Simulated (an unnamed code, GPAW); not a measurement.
# BN in line between two Cu chains: relaxation, then transmission at several levels, part 4 of 4

Wanted: T(E) of BN in line between two Cu chains at a relaxed geometry in two programs, beside the unrelaxed structure.

GPAW 26.7.0 and the unnamed code; unnamed-code plane waves; relaxation of the junction with the lead ends held (the session's first sound run).

So far, transmission at the Fermi level (one spin): step 3 (plane-wave reference (PBE)) 0.139; step 5 (GPAW, szp: basis = "szp(dzp)", PBE, GPAW) 0.182; step 6 (GPAW, sz: basis = "sz(dzp)", PBE, GPAW) 0.179; step 7 (LDA in the dzp basis: xc = "LDA") 0.159; step 8 (the structure as built: geometry = "as built", PBE, GPAW) 0.196.

### Step 10. Comparison (continued)

The transmission, zone mean, sum over the listed spins by energy, zero at the Fermi level:

| energy (eV) | pw-pbe | dzp | szp | sz | dzp-LDA | asbuilt |
| --- | --- | --- | --- | --- | --- | --- |
| -2.0000 | 0.0183 | 0.0260 | 0.0335 | 0.0477 | 0.0268 | 0.0904 |
| -1.7500 | 0.103 | 0.116 | 0.111 | 0.0977 | 0.107 | 0.0917 |
| -1.5000 | 0.560 | 0.288 | 0.416 | 0.468 | 0.319 | 0.857 |
| -1.4250 | 1.14 | 0.729 | 0.333 | 0.329 | 0.900 | 0.852 |
| -1.2500 | 0.793 | 0.574 | 0.381 | 0.236 | 0.560 | 1.02 |
| -1.2000 | 0.881 | 0.727 | 0.118 | 0.477 | 0.702 | 1.09 |
| -1.0000 | 0.692 | 0.968 | 0.543 | 0.406 | 0.914 | 1.27 |
| -0.8250 | 0.959 | 1.21 | 1.34 | 1.07 | 1.16 | 1.50 |
| -0.8000 | 1.11 | 1.18 | 1.34 | 1.07 | 1.10 | 1.50 |
| -0.7500 | 1.12 | 0.807 | 1.20 | 1.02 | 0.777 | 1.45 |
| -0.6000 | 1.21 | 1.06 | 0.766 | 0.966 | 1.01 | 1.19 |
| -0.5000 | 0.650 | 0.909 | 1.09 | 1.28 | 0.942 | 1.16 |
| -0.3250 | 0.735 | 0.712 | 1.14 | 1.48 | 0.667 | 1.41 |
| -0.2500 | 1.16 | 1.33 | 1.27 | 0.712 | 1.30 | 1.49 |
| 0.0000 | 0.139 | 0.169 | 0.182 | 0.179 | 0.159 | 0.196 |
| 0.2500 | 0.0867 | 0.101 | 0.107 | 0.109 | 0.0942 | 0.116 |
| 0.5000 | 0.0608 | 0.0692 | 0.0732 | 0.0783 | 0.0640 | 0.0825 |
| 0.7500 | 0.0475 | 0.0531 | 0.0559 | 0.0617 | 0.0487 | 0.0658 |
| 1.0000 | 0.0413 | 0.0454 | 0.0474 | 0.0521 | 0.0414 | 0.0569 |
| 1.2500 | 0.0396 | 0.0432 | 0.0442 | 0.0467 | 0.0392 | 0.0523 |
| 1.5000 | 0.0417 | 0.0453 | 0.0447 | 0.0441 | 0.0410 | 0.0500 |
| 1.7500 | 0.0477 | 0.0516 | 0.0483 | 0.0437 | 0.0468 | 0.0489 |
| 2.0000 | 0.0590 | 0.0630 | 0.0551 | 0.0452 | 0.0570 | 0.0482 |

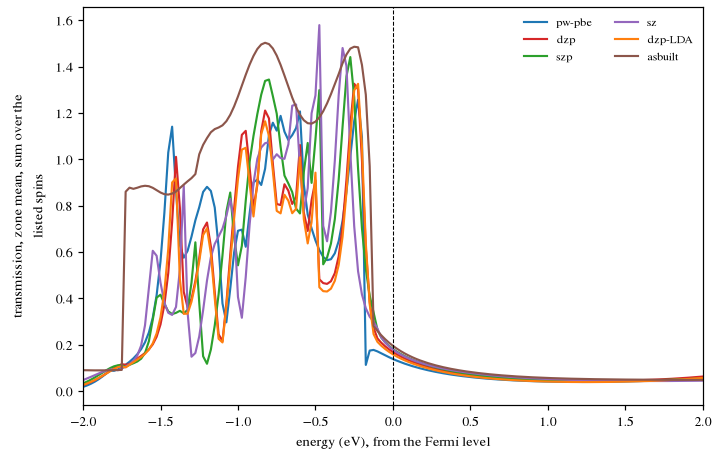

Transmission, zone mean, sum over the listed spins, plotted against energy.

### Step 11. A varied run

One more run, with changed settings.

This step: GPAW LCAO, PAW setups; Landauer transmission from Green's functions with principal layers (ASE), zero bias (GPAW 26.7.0).

run.py reads:

```python
import json
import numpy as np
from ase import Atoms
from ase.transport.calculators import TransportCalculator
from gpaw import GPAW, FermiDirac
from gpaw.lcao.tools import get_lcao_hamiltonian
from scipy.linalg import eigh

# The junction with lead layers at both ends, along the third cell vector
device = Atoms(
    ['Cu', 'Cu', 'Cu', 'Cu', 'Cu', 'Cu', 'B', 'N', 'Cu', 'Cu', 'Cu', 'Cu', 'Cu', 'Cu'],
    positions=[
        [4.50000, 4.50000, 1.15000],
        [4.50000, 4.50000, 3.45000],
        [4.50000, 4.50000, 5.75000],
        [4.50000, 4.50000, 8.05000],
        [5.08198, 4.28492, 10.36720],
        [4.20776, 4.52298, 12.67994],
        [4.48735, 4.43688, 14.59510],
        [4.58425, 4.46289, 15.88235],
        [4.56143, 4.55330, 17.66528],
        [4.43631, 3.68467, 19.88950],
        [4.50000, 4.50000, 22.14980],
        [4.50000, 4.50000, 24.44980],
        [4.50000, 4.50000, 26.74980],
        [4.50000, 4.50000, 29.04980]],
    cell=[[9.0, 0.0, 0.0], [0.0, 9.0, 0.0], [0.0, 0.0, 30.1998]],
    pbc=True)

# One principal layer of the lead: the first 3 atoms of the device
lead = Atoms(
    ['Cu', 'Cu', 'Cu'],
    positions=[
        [4.50000, 4.50000, 1.15000],
        [4.50000, 4.50000, 3.45000],
        [4.50000, 4.50000, 5.75000]],
    cell=[[9.0, 0.0, 0.0], [0.0, 9.0, 0.0], [0.0, 0.0, 6.9]],
    pbc=True)

settings = dict(mode='lcao', basis='dzp', xc='PBE', h=0.4,
                occupations=FermiDirac(0.1), maxiter=60,
                mixer=dict(beta=0.1, nmaxold=8, weight=100.0),
                convergence=dict(density=0.0001))
energies = np.arange(-2, 2 + 1e-9, 0.025)
eta = 0.0001
n1, n2 = 1, 1
# k and -k transmit alike, so half of the mesh across the current serves
mesh = [(i, j) for i in range(n1) for j in range(n2) if (i, j) <= (-i % n1, -j % n2)]
weights = np.array([1 if (i, j) == (-i % n1, -j % n2) else 2 for i, j in mesh]) / (n1 * n2)

# [... helper functions left out ...]
fermi_lead = ground_state(lead, (1, 1, 16), 'lead.txt')
fermi_device = ground_state(device, (1, 1, 3), 'device.txt')
# [... loop over the mesh left out, but for ...]
        # Shift the lead onto the potential of the device's first layer
        shift = ((H[:, 0, 0] - H0[:, 0, 0]) / S0[0, 0]).real.mean()
# [...]
kT = 8.617333e-5 * 300
bias = [0.1, 0.2, 0.5, 1.0, 1.5, 2.0]
# [... integrals and printing left out ...]
```

Launch:

```
$ OMP_NUM_THREADS=1 OPENBLAS_NUM_THREADS=1 python run.py
```

Log:

```text
basis functions: device 206, principal layer 45
Fermi level: lead -3.7117 eV, device -3.8811 eV; lead shifted by 0.0040 eV
largest coupling past the next layer 4.59e-05 eV, largest misfit of the first layer 0.064 eV
  E-E_F (eV)   T (one spin)  [channel counts left out]
    -2.000    5.4136e-02
    -1.975    6.2244e-02
    -1.950    7.0824e-02
    -1.925    7.9989e-02
    -1.900    8.9848e-02
    -1.875    1.0048e-01
    -1.850    1.1191e-01
    -1.825    1.2402e-01
    -1.800    1.3653e-01
    -1.775    1.4877e-01
    -1.750    1.5946e-01
    -1.725    1.6332e-01
    -1.700    1.6054e-01
    -1.675    1.7042e-01
    -1.650    1.8246e-01
    -1.625    1.9693e-01
[...]
1.825    9.7391e-02
     1.850    9.8993e-02
     1.875    1.0068e-01
     1.900    1.0245e-01
     1.925    1.0432e-01
     1.950    1.0627e-01
     1.975    1.0832e-01
     2.000    1.1046e-01
conductance at 300 K: 0.36887 G0 a cell; thermopower 19.18 uV/K
current from the zero-bias T(E) at 0.1 V: 2.8716 uA
current from the zero-bias T(E) at 0.2 V: 5.8095 uA
current from the zero-bias T(E) at 0.5 V: 14.501 uA
current from the zero-bias T(E) at 1.0 V: 32.06 uA
current from the zero-bias T(E) at 1.5 V: 52.679 uA
current from the zero-bias T(E) at 2.0 V: 78.462 uA
```

The run finished. A setting was moved off its sound value on purpose, so it serves as a test and not as the result.

The fault put into the input: a grid far too coarse (h = 0.4).

The two runs compared:

| quantity | this run | sound run | difference |
| --- | --- | --- | --- |
| conductance (G₀) | 0.36887 | 0.17281 | 0.196 |
| largest coupling past the next principal layer (eV) | 4.590e-5 | 4.594e-5 | -3.9e-8 |
| largest misfit of the first principal layer (eV) | 0.064386 | 0.031932 | 0.0325 |
| shift that aligns the lead (eV) | 0.0039758 | 0.012050 | -0.00807 |
| transmission at the Fermi level (one spin) | 0.36353 | 0.16880 | 0.195 |

One result that differs is the transmission at the Fermi level (one spin), 0.364 against 0.169.

### Step 12. What came out

```
conductance                                        : 0.173 G₀
transmission at the Fermi level, mean of the spins : 0.169
open channels of the lead there                    : 1
```

What this shows: In the dzp basis the junction conducts 0.173 G₀ at 300 K, with T = 0.169 a spin at the Fermi level; the sz basis reaches that conductance within 10 %. Relaxation moved atoms by up to 0.82 Å and took the conductance from 0.202 to 0.173 G₀, as a ratio a larger change than the step from dzp to the minimal basis. Plane waves (PBE) give T = 0.139 there. The scatterer reflects about 83 % of the incoming channels at the Fermi level. At the Fermi level one eigenchannel carries the current (0.17). Measured against the first run (pw-pbe), the nearest curve is that of dzp-LDA (r.m.s. 0.14) and the farthest that of asbuilt (0.33). The leads kept an estimated spacing and the cell its length, so the junction may be under some tension or compression. An evenly spaced straight chain is an idealisation: free chains tend to dimerise, zigzag or, where a band edge lies near the Fermi level, turn magnetic. The currents use the zero-bias T(E) throughout, which holds only while the bias is small against the distance to the nearest feature. The thermopower isn't quoted: it samples T(E) farther from the Fermi level than the conductance does, and the energy grid wasn't tested for it.

[Logs are printed without paths, hosts, clocks, repeated set-up lines and the standing remarks that a program may print on its own settings, such as how far it seeks lower states.]

[Hosts, paths, dates, database ids (printed as entryN), source tags and the programs' standing remarks are cut or masked in the printed files.]
